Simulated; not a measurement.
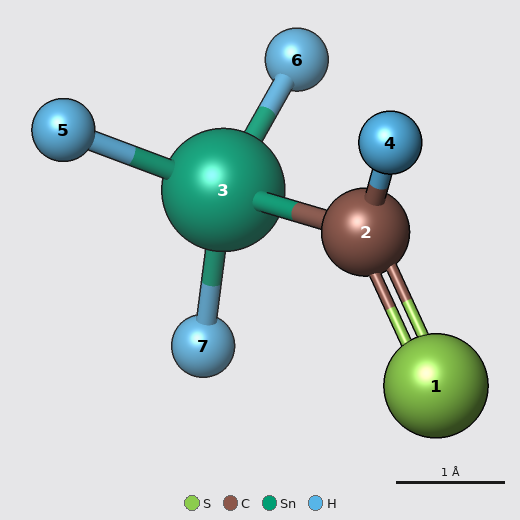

Numbered structure. The geometry was computed by an optimisation with PBE0-D4/def2-TZVP. No frequency run is at hand to confirm it as a minimum.

> What is the geometry at C2?

C2 has 3 neighbours (S1 at 1.61, Sn3 at 2.16, H4 at 1.09 Å); the arrangement is trigonal planar.

> How are the neighbours of atom 3 arranged?

Sn3 has 4 neighbours (C2 at 2.16, H5 at 1.71, H6 at 1.71, H7 at 1.70 Å); the arrangement is tetrahedral.

Timing: the PBE0-D4/def2-TZVP relaxation behind this (7 atoms in its input) took 94 s (wall time) on 2 threads of Intel Xeon at 2.6 GHz. The host was shared with other jobs. The program was a development build.
